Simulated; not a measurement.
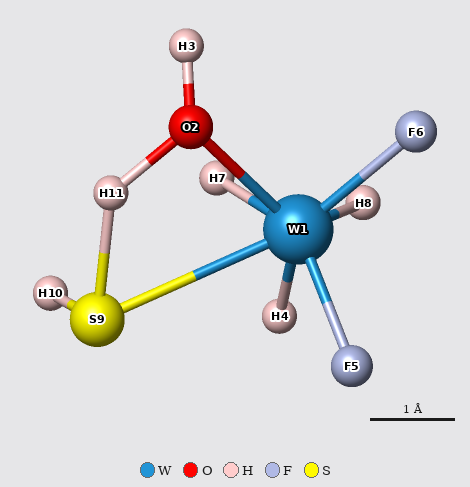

The input geometry (ball-and-stick view, seen at a tilt; atoms are numbered from 1 in the order of the input). Sticks mark near contacts. Bond lengths as drawn: F–W 1.88 to 1.91 Å, H–O 0.97 to 1.25 Å, H–S 1.35 to 1.62 Å, H–W 1.67 to 1.69 Å, O–W 2.07 Å and S–W 2.65 Å.

# Run report: WH6SOF2, molecular dynamics (part 1 of 4)

System: WH6SOF2.
Method: RKS B3LYP/def2-SVP.

It belongs to a series of runs on one base structure; here: dynamics from the highest image of the converged band. Figures and captions count atoms from 1; the log counts them from 0 in places.

What the program printed
```
Engine: dft, aarch64-unknown-linux-gnu
Functional definition: B3LYP
  parameter a0 = 0.2
  parameter ax = 0.72
  parameter ac = 0.81
  exchange = (1 - a0 - ax)*slater_x + ax*b88_x + a0*exact_x
  correlation = (1 - ac)*vwn_rpa_c + ac*lyp_c
1274 factors; integrals over basis functions are off by at most 3.5e-4 eV
mean field evaluation 1: about -20225.5798 eV, gradient 6.6e1 eV
mean field evaluation 2: about -20185.2354 eV, gradient 1.7e2 eV
mean field evaluation 4: about -20232.9458 eV, gradient 9.8e0 eV
mean field evaluation 8: about -20233.2208 eV, gradient 7.1e-1 eV
mean field evaluation 16: about -20233.2218 eV, gradient 3.3e-4 eV
mean field -20233.22179762 eV, -743.5571864922 hartree, gradient 7.7e-5 eV, S^2 0.000000; 0 other end points of the search recorded, 0 dependent functions left out
the calculation of the forces begins
reference -20233.22211269 eV, -743.5571980707 hartree; 31, 31 occupied and 91, 91 virtual orbitals, 1274 factors
md step     0: t =     0.00 fs  T =   300.0 K  F+E_penalty+E_count = -20233.22179762 eV  E_kin = 0.349002 eV  conserved = -20232.87279562 eV  (31 SCF iters)
these checks for a lower state are left out or cut short: starts, cluster_reference, orbital_swaps, neighbouring_geometries, increment
1274 factors; integrals over basis functions are off by at most 3.8e-4 eV
mean field -20233.21793214 eV, -743.5570444386 hartree, gradient 2.3e-5 eV, S^2 0.000000; 0 other end points of the search recorded, 0 dependent functions left out
the calculation of the forces begins
reference -20233.21824741 eV, -743.5570560243 hartree; 31, 31 occupied and 91, 91 virtual orbitals, 1274 factors
md step     1: t =     0.50 fs  T =   296.7 K  F+E_penalty+E_count = -20233.21793214 eV  E_kin = 0.345195 eV  conserved = -20232.87273709 eV  (35 SCF iters)
[... from here on the SCF iterations and repeated set-up lines of each step are left out, up to the last step ...]
md step     2: t =     1.00 fs  T =   287.3 K  F+E_penalty+E_count = -20233.20679860 eV  E_kin = 0.334201 eV  conserved = -20232.87259794 eV  (34 SCF iters)
md step     3: t =     1.50 fs  T =   273.5 K  F+E_penalty+E_count = -20233.19055012 eV  E_kin = 0.318128 eV  conserved = -20232.87242211 eV  (34 SCF iters)
md step     4: t =     2.00 fs  T =   257.6 K  F+E_penalty+E_count = -20233.17193280 eV  E_kin = 0.299678 eV  conserved = -20232.87225530 eV  (34 SCF iters)
md step     5: t =     2.50 fs  T =   241.9 K  F+E_penalty+E_count = -20233.15356441 eV  E_kin = 0.281432 eV  conserved = -20232.87213212 eV  (34 SCF iters)
md step     6: t =     3.00 fs  T =   228.1 K  F+E_penalty+E_count = -20233.13738360 eV  E_kin = 0.265315 eV  conserved = -20232.87206906 eV  (36 SCF iters)
md step     7: t =     3.50 fs  T =   216.9 K  F+E_penalty+E_count = -20233.12438492 eV  E_kin = 0.252322 eV  conserved = -20232.87206270 eV  (36 SCF iters)
md step     8: t =     4.00 fs  T =   208.5 K  F+E_penalty+E_count = -20233.11467456 eV  E_kin = 0.242582 eV  conserved = -20232.87209220 eV  (36 SCF iters)
md step     9: t =     4.50 fs  T =   202.6 K  F+E_penalty+E_count = -20233.10780506 eV  E_kin = 0.235679 eV  conserved = -20232.87212577 eV  (36 SCF iters)
md step    10: t =     5.00 fs  T =   198.7 K  F+E_penalty+E_count = -20233.10326231 eV  E_kin = 0.231126 eV  conserved = -20232.87213651 eV  (36 SCF iters)
md step    11: t =     5.50 fs  T =   196.6 K  F+E_penalty+E_count = -20233.10087777 eV  E_kin = 0.228760 eV  conserved = -20232.87211753 eV  (36 SCF iters)
md step    12: t =     6.00 fs  T =   196.7 K  F+E_penalty+E_count = -20233.10092795 eV  E_kin = 0.228839 eV  conserved = -20232.87208923 eV  (34 SCF iters)
md step    13: t =     6.50 fs  T =   199.2 K  F+E_penalty+E_count = -20233.10381673 eV  E_kin = 0.231727 eV  conserved = -20232.87208966 eV  (34 SCF iters)
md step    14: t =     7.00 fs  T =   204.0 K  F+E_penalty+E_count = -20233.10950930 eV  E_kin = 0.237363 eV  conserved = -20232.87214592 eV  (35 SCF iters)
md step    15: t =     7.50 fs  T =   210.5 K  F+E_penalty+E_count = -20233.11713009 eV  E_kin = 0.244879 eV  conserved = -20232.87225108 eV  (35 SCF iters)
md step    16: t =     8.00 fs  T =   217.2 K  F+E_penalty+E_count = -20233.12507649 eV  E_kin = 0.252713 eV  conserved = -20232.87236370 eV  (35 SCF iters)
md step    17: t =     8.50 fs  T =   222.8 K  F+E_penalty+E_count = -20233.13165170 eV  E_kin = 0.259220 eV  conserved = -20232.87243212 eV  (32 SCF iters)
md step    18: t =     9.00 fs  T =   226.4 K  F+E_penalty+E_count = -20233.13585392 eV  E_kin = 0.263430 eV  conserved = -20232.87242401 eV  (34 SCF iters)
md step    19: t =     9.50 fs  T =   228.3 K  F+E_penalty+E_count = -20233.13788083 eV  E_kin = 0.265541 eV  conserved = -20232.87233984 eV  (34 SCF iters)
md step    20: t =    10.00 fs  T =   229.4 K  F+E_penalty+E_count = -20233.13912767 eV  E_kin = 0.266919 eV  conserved = -20232.87220914 eV  (35 SCF iters)
md step    21: t =    10.50 fs  T =   231.8 K  F+E_penalty+E_count = -20233.14173224 eV  E_kin = 0.269657 eV  conserved = -20232.87207569 eV  (35 SCF iters)
md step    22: t =    11.00 fs  T =   237.2 K  F+E_penalty+E_count = -20233.14788376 eV  E_kin = 0.275899 eV  conserved = -20232.87198472 eV  (35 SCF iters)
md step    23: t =    11.50 fs  T =   246.8 K  F+E_penalty+E_count = -20233.15912163 eV  E_kin = 0.287153 eV  conserved = -20232.87196858 eV  (35 SCF iters)
md step    24: t =    12.00 fs  T =   261.1 K  F+E_penalty+E_count = -20233.17582486 eV  E_kin = 0.303785 eV  conserved = -20232.87203938 eV  (35 SCF iters)
md step    25: t =    12.50 fs  T =   279.2 K  F+E_penalty+E_count = -20233.19703036 eV  E_kin = 0.324847 eV  conserved = -20232.87218295 eV  (35 SCF iters)
md step    26: t =    13.00 fs  T =   299.4 K  F+E_penalty+E_count = -20233.22066625 eV  E_kin = 0.348307 eV  conserved = -20232.87235878 eV  (35 SCF iters)
md step    27: t =    13.50 fs  T =   319.5 K  F+E_penalty+E_count = -20233.24418263 eV  E_kin = 0.371672 eV  conserved = -20232.87251095 eV  (35 SCF iters)
md step    28: t =    14.00 fs  T =   337.7 K  F+E_penalty+E_count = -20233.26539964 eV  E_kin = 0.392810 eV  conserved = -20232.87258995 eV  (35 SCF iters)
md step    29: t =    14.50 fs  T =   353.0 K  F+E_penalty+E_count = -20233.28323493 eV  E_kin = 0.410657 eV  conserved = -20232.87257841 eV  (35 SCF iters)
md step    30: t =    15.00 fs  T =   365.7 K  F+E_penalty+E_count = -20233.29793702 eV  E_kin = 0.425434 eV  conserved = -20232.87250267 eV  (35 SCF iters)
md step    31: t =    15.50 fs  T =   376.7 K  F+E_penalty+E_count = -20233.31066306 eV  E_kin = 0.438243 eV  conserved = -20232.87241990 eV  (35 SCF iters)
md step    32: t =    16.00 fs  T =   387.0 K  F+E_penalty+E_count = -20233.32261905 eV  E_kin = 0.450236 eV  conserved = -20232.87238317 eV  (33 SCF iters)
md step    33: t =    16.50 fs  T =   397.0 K  F+E_penalty+E_count = -20233.33427854 eV  E_kin = 0.461867 eV  conserved = -20232.87241139 eV  (34 SCF iters)
md step    34: t =    17.00 fs  T =   406.3 K  F+E_penalty+E_count = -20233.34512632 eV  E_kin = 0.472643 eV  conserved = -20232.87248374 eV  (33 SCF iters)
md step    35: t =    17.50 fs  T =   413.8 K  F+E_penalty+E_count = -20233.35400375 eV  E_kin = 0.481446 eV  conserved = -20232.87255788 eV  (34 SCF iters)
md step    36: t =    18.00 fs  T =   418.8 K  F+E_penalty+E_count = -20233.35977242 eV  E_kin = 0.487177 eV  conserved = -20232.87259521 eV  (32 SCF iters)
md step    37: t =    18.50 fs  T =   420.6 K  F+E_penalty+E_count = -20233.36191079 eV  E_kin = 0.489334 eV  conserved = -20232.87257722 eV  (35 SCF iters)
md step    38: t =    19.00 fs  T =   419.7 K  F+E_penalty+E_count = -20233.36079303 eV  E_kin = 0.488284 eV  conserved = -20232.87250915 eV  (35 SCF iters)
md step    39: t =    19.50 fs  T =   417.1 K  F+E_penalty+E_count = -20233.35759599 eV  E_kin = 0.485183 eV  conserved = -20232.87241328 eV  (35 SCF iters)
md step    40: t =    20.00 fs  T =   414.0 K  F+E_penalty+E_count = -20233.35393387 eV  E_kin = 0.481615 eV  conserved = -20232.87231926 eV  (35 SCF iters)
md step    41: t =    20.50 fs  T =   411.9 K  F+E_penalty+E_count = -20233.35138703 eV  E_kin = 0.479135 eV  conserved = -20232.87225196 eV  (35 SCF iters)
md step    42: t =    21.00 fs  T =   411.6 K  F+E_penalty+E_count = -20233.35110906 eV  E_kin = 0.478886 eV  conserved = -20232.87222329 eV  (34 SCF iters)
md step    43: t =    21.50 fs  T =   413.8 K  F+E_penalty+E_count = -20233.35364765 eV  E_kin = 0.481420 eV  conserved = -20232.87222733 eV  (34 SCF iters)
md step    44: t =    22.00 fs  T =   418.4 K  F+E_penalty+E_count = -20233.35903596 eV  E_kin = 0.486791 eV  conserved = -20232.87224503 eV  (35 SCF iters)
md step    45: t =    22.50 fs  T =   425.3 K  F+E_penalty+E_count = -20233.36708282 eV  E_kin = 0.494826 eV  conserved = -20232.87225664 eV  (35 SCF iters)
md step    46: t =    23.00 fs  T =   434.4 K  F+E_penalty+E_count = -20233.37766752 eV  E_kin = 0.505411 eV  conserved = -20232.87225683 eV  (34 SCF iters)
md step    47: t =    23.50 fs  T =   445.7 K  F+E_penalty+E_count = -20233.39079866 eV  E_kin = 0.518532 eV  conserved = -20232.87226640 eV  (34 SCF iters)
md step    48: t =    24.00 fs  T =   459.0 K  F+E_penalty+E_count = -20233.40629415 eV  E_kin = 0.533972 eV  conserved = -20232.87232200 eV  (34 SCF iters)
md step    49: t =    24.50 fs  T =   473.4 K  F+E_penalty+E_count = -20233.42322784 eV  E_kin = 0.550777 eV  conserved = -20232.87245042 eV  (34 SCF iters)
md step    50: t =    25.00 fs  T =   487.3 K  F+E_penalty+E_count = -20233.43954523 eV  E_kin = 0.566905 eV  conserved = -20232.87264028 eV  (35 SCF iters)
md step    51: t =    25.50 fs  T =   498.1 K  F+E_penalty+E_count = -20233.45226108 eV  E_kin = 0.579425 eV  conserved = -20232.87283627 eV  (35 SCF iters)
md step    52: t =    26.00 fs  T =   503.2 K  F+E_penalty+E_count = -20233.45831140 eV  E_kin = 0.585347 eV  conserved = -20232.87296399 eV  (35 SCF iters)
md step    53: t =    26.50 fs  T =   500.9 K  F+E_penalty+E_count = -20233.45569447 eV  E_kin = 0.582729 eV  conserved = -20232.87296516 eV  (35 SCF iters)
md step    54: t =    27.00 fs  T =   491.3 K  F+E_penalty+E_count = -20233.44436497 eV  E_kin = 0.571542 eV  conserved = -20232.87282293 eV  (35 SCF iters)
md step    55: t =    27.50 fs  T =   476.2 K  F+E_penalty+E_count = -20233.42649652 eV  E_kin = 0.553929 eV  conserved = -20232.87256723 eV  (32 SCF iters)
md step    56: t =    28.00 fs  T =   458.8 K  F+E_penalty+E_count = -20233.40601170 eV  E_kin = 0.533745 eV  conserved = -20232.87226625 eV  (33 SCF iters)
md step    57: t =    28.50 fs  T =   443.1 K  F+E_penalty+E_count = -20233.38750531 eV  E_kin = 0.515494 eV  conserved = -20232.87201159 eV  (34 SCF iters)
md step    58: t =    29.00 fs  T =   432.3 K  F+E_penalty+E_count = -20233.37484202 eV  E_kin = 0.502955 eV  conserved = -20232.87188681 eV  (34 SCF iters)
md step    59: t =    29.50 fs  T =   428.0 K  F+E_penalty+E_count = -20233.36987669 eV  E_kin = 0.497939 eV  conserved = -20232.87193748 eV  (34 SCF iters)
md step    60: t =    30.00 fs  T =   429.5 K  F+E_penalty+E_count = -20233.37177766 eV  E_kin = 0.499631 eV  conserved = -20232.87214672 eV  (34 SCF iters)
md step    61: t =    30.50 fs  T =   434.0 K  F+E_penalty+E_count = -20233.37729457 eV  E_kin = 0.504857 eV  conserved = -20232.87243778 eV  (34 SCF iters)
md step    62: t =    31.00 fs  T =   437.7 K  F+E_penalty+E_count = -20233.38192927 eV  E_kin = 0.509225 eV  conserved = -20232.87270475 eV  (35 SCF iters)
md step    63: t =    31.50 fs  T =   437.3 K  F+E_penalty+E_count = -20233.38154801 eV  E_kin = 0.508691 eV  conserved = -20232.87285726 eV  (35 SCF iters)
md step    64: t =    32.00 fs  T =   430.6 K  F+E_penalty+E_count = -20233.37375317 eV  E_kin = 0.500894 eV  conserved = -20232.87285872 eV  (35 SCF iters)
md step    65: t =    32.50 fs  T =   417.5 K  F+E_penalty+E_count = -20233.35844810 eV  E_kin = 0.485712 eV  conserved = -20232.87273652 eV  (35 SCF iters)
md step    66: t =    33.00 fs  T =   399.6 K  F+E_penalty+E_count = -20233.33744525 eV  E_kin = 0.464887 eV  conserved = -20232.87255850 eV  (35 SCF iters)
md step    67: t =    33.50 fs  T =   379.1 K  F+E_penalty+E_count = -20233.31346313 eV  E_kin = 0.441074 eV  conserved = -20232.87238951 eV  (34 SCF iters)
md step    68: t =    34.00 fs  T =   358.3 K  F+E_penalty+E_count = -20233.28913932 eV  E_kin = 0.416879 eV  conserved = -20232.87226062 eV  (34 SCF iters)
md step    69: t =    34.50 fs  T =   339.0 K  F+E_penalty+E_count = -20233.26653863 eV  E_kin = 0.394372 eV  conserved = -20232.87216684 eV  (34 SCF iters)
md step    70: t =    35.00 fs  T =   322.4 K  F+E_penalty+E_count = -20233.24720310 eV  E_kin = 0.375114 eV  conserved = -20232.87208872 eV  (34 SCF iters)
md step    71: t =    35.50 fs  T =   309.8 K  F+E_penalty+E_count = -20233.23242071 eV  E_kin = 0.360403 eV  conserved = -20232.87201729 eV  (35 SCF iters)
md step    72: t =    36.00 fs  T =   302.0 K  F+E_penalty+E_count = -20233.22334614 eV  E_kin = 0.351382 eV  conserved = -20232.87196431 eV  (34 SCF iters)
md step    73: t =    36.50 fs  T =   299.9 K  F+E_penalty+E_count = -20233.22082787 eV  E_kin = 0.348875 eV  conserved = -20232.87195273 eV  (34 SCF iters)
md step    74: t =    37.00 fs  T =   303.5 K  F+E_penalty+E_count = -20233.22505383 eV  E_kin = 0.353050 eV  conserved = -20232.87200392 eV  (32 SCF iters)
md step    75: t =    37.50 fs  T =   312.1 K  F+E_penalty+E_count = -20233.23522543 eV  E_kin = 0.363101 eV  conserved = -20232.87212491 eV  (36 SCF iters)
md step    76: t =    38.00 fs  T =   324.2 K  F+E_penalty+E_count = -20233.24945435 eV  E_kin = 0.377153 eV  conserved = -20232.87230183 eV  (36 SCF iters)
md step    77: t =    38.50 fs  T =   337.4 K  F+E_penalty+E_count = -20233.26499012 eV  E_kin = 0.392491 eV  conserved = -20232.87249918 eV  (36 SCF iters)
md step    78: t =    39.00 fs  T =   349.1 K  F+E_penalty+E_count = -20233.27879006 eV  E_kin = 0.406125 eV  conserved = -20232.87266477 eV  (36 SCF iters)
md step    79: t =    39.50 fs  T =   357.2 K  F+E_penalty+E_count = -20233.28833834 eV  E_kin = 0.415594 eV  conserved = -20232.87274393 eV  (35 SCF iters)
md step    80: t =    40.00 fs  T =   360.8 K  F+E_penalty+E_count = -20233.29248906 eV  E_kin = 0.419789 eV  conserved = -20232.87270026 eV  (36 SCF iters)
md step    81: t =    40.50 fs  T =   360.6 K  F+E_penalty+E_count = -20233.29199808 eV  E_kin = 0.419456 eV  conserved = -20232.87254165 eV  (36 SCF iters)
md step    82: t =    41.00 fs  T =   358.5 K  F+E_penalty+E_count = -20233.28938151 eV  E_kin = 0.417053 eV  conserved = -20232.87232828 eV  (36 SCF iters)
md step    83: t =    41.50 fs  T =   357.4 K  F+E_penalty+E_count = -20233.28796550 eV  E_kin = 0.415808 eV  conserved = -20232.87215724 eV  (36 SCF iters)
md step    84: t =    42.00 fs  T =   359.6 K  F+E_penalty+E_count = -20233.29040554 eV  E_kin = 0.418291 eV  conserved = -20232.87211448 eV  (36 SCF iters)
md step    85: t =    42.50 fs  T =   365.5 K  F+E_penalty+E_count = -20233.29739136 eV  E_kin = 0.425168 eV  conserved = -20232.87222381 eV  (35 SCF iters)
md step    86: t =    43.00 fs  T =   373.8 K  F+E_penalty+E_count = -20233.30728833 eV  E_kin = 0.434858 eV  conserved = -20232.87243039 eV  (36 SCF iters)
md step    87: t =    43.50 fs  T =   381.9 K  F+E_penalty+E_count = -20233.31696134 eV  E_kin = 0.444329 eV  conserved = -20232.87263223 eV  (36 SCF iters)
md step    88: t =    44.00 fs  T =   387.3 K  F+E_penalty+E_count = -20233.32331218 eV  E_kin = 0.450574 eV  conserved = -20232.87273773 eV  (36 SCF iters)
md step    89: t =    44.50 fs  T =   388.5 K  F+E_penalty+E_count = -20233.32468013 eV  E_kin = 0.451971 eV  conserved = -20232.87270902 eV  (36 SCF iters)
md step    90: t =    45.00 fs  T =   385.9 K  F+E_penalty+E_count = -20233.32145214 eV  E_kin = 0.448883 eV  conserved = -20232.87256887 eV  (35 SCF iters)
md step    91: t =    45.50 fs  T =   381.1 K  F+E_penalty+E_count = -20233.31575171 eV  E_kin = 0.443374 eV  conserved = -20232.87237758 eV  (35 SCF iters)
md step    92: t =    46.00 fs  T =   376.8 K  F+E_penalty+E_count = -20233.31051975 eV  E_kin = 0.438316 eV  conserved = -20232.87220414 eV  (32 SCF iters)
md step    93: t =    46.50 fs  T =   375.1 K  F+E_penalty+E_count = -20233.30844755 eV  E_kin = 0.436347 eV  conserved = -20232.87210072 eV  (35 SCF iters)
md step    94: t =    47.00 fs  T =   377.4 K  F+E_penalty+E_count = -20233.31115416 eV  E_kin = 0.439065 eV  conserved = -20232.87208962 eV  (36 SCF iters)
md step    95: t =    47.50 fs  T =   383.9 K  F+E_penalty+E_count = -20233.31882102 eV  E_kin = 0.446659 eV  conserved = -20232.87216158 eV  (36 SCF iters)
md step    96: t =    48.00 fs  T =   393.7 K  F+E_penalty+E_count = -20233.33032237 eV  E_kin = 0.458040 eV  conserved = -20232.87228249 eV  (36 SCF iters)
md step    97: t =    48.50 fs  T =   405.2 K  F+E_penalty+E_count = -20233.34375184 eV  E_kin = 0.471346 eV  conserved = -20232.87240606 eV  (36 SCF iters)
md step    98: t =    49.00 fs  T =   416.6 K  F+E_penalty+E_count = -20233.35714075 eV  E_kin = 0.484649 eV  conserved = -20232.87249155 eV  (36 SCF iters)
md step    99: t =    49.50 fs  T =   426.8 K  F+E_penalty+E_count = -20233.36909133 eV  E_kin = 0.496570 eV  conserved = -20232.87252084 eV  (36 SCF iters)
md step   100: t =    50.00 fs  T =   435.4 K  F+E_penalty+E_count = -20233.37905551 eV  E_kin = 0.506548 eV  conserved = -20232.87250799 eV  (36 SCF iters)
md step   101: t =    50.50 fs  T =   442.4 K  F+E_penalty+E_count = -20233.38712890 eV  E_kin = 0.514640 eV  conserved = -20232.87248919 eV  (36 SCF iters)
md step   102: t =    51.00 fs  T =   447.9 K  F+E_penalty+E_count = -20233.39351704 eV  E_kin = 0.521022 eV  conserved = -20232.87249487 eV  (36 SCF iters)
md step   103: t =    51.50 fs  T =   451.8 K  F+E_penalty+E_count = -20233.39808965 eV  E_kin = 0.525567 eV  conserved = -20232.87252240 eV  (36 SCF iters)
md step   104: t =    52.00 fs  T =   453.8 K  F+E_penalty+E_count = -20233.40042159 eV  E_kin = 0.527888 eV  conserved = -20232.87253405 eV  (36 SCF iters)
md step   105: t =    52.50 fs  T =   453.7 K  F+E_penalty+E_count = -20233.40034882 eV  E_kin = 0.527864 eV  conserved = -20232.87248526 eV  (36 SCF iters)
md step   106: t =    53.00 fs  T =   452.4 K  F+E_penalty+E_count = -20233.39862089 eV  E_kin = 0.526258 eV  conserved = -20232.87236287 eV  (35 SCF iters)
md step   107: t =    53.50 fs  T =   451.2 K  F+E_penalty+E_count = -20233.39709288 eV  E_kin = 0.524892 eV  conserved = -20232.87220106 eV  (35 SCF iters)
md step   108: t =    54.00 fs  T =   452.3 K  F+E_penalty+E_count = -20233.39820112 eV  E_kin = 0.526132 eV  conserved = -20232.87206906 eV  (35 SCF iters)
md step   109: t =    54.50 fs  T =   457.2 K  F+E_penalty+E_count = -20233.40393213 eV  E_kin = 0.531899 eV  conserved = -20232.87203265 eV  (35 SCF iters)
md step   110: t =    55.00 fs  T =   466.5 K  F+E_penalty+E_count = -20233.41483116 eV  E_kin = 0.542711 eV  conserved = -20232.87212028 eV  (33 SCF iters)
md step   111: t =    55.50 fs  T =   479.0 K  F+E_penalty+E_count = -20233.42955904 eV  E_kin = 0.557248 eV  conserved = -20232.87231102 eV  (35 SCF iters)
md step   112: t =    56.00 fs  T =   492.2 K  F+E_penalty+E_count = -20233.44519199 eV  E_kin = 0.572645 eV  conserved = -20232.87254742 eV  (36 SCF iters)
```

Timing: the B3LYP/def2-SVP dynamics run behind this (11 atoms in its input) needed 7.5 min (wall time) on 4 threads of Arm Neoverse V2, with a peak memory of 0.31 GiB. Command: `dft run input.yaml --threads 4 --pin off --max-ram 5120MiB --backend cpu --events-out ev --progress --plain --runs-dir out`. The host was shared with other jobs. The program was a development build.
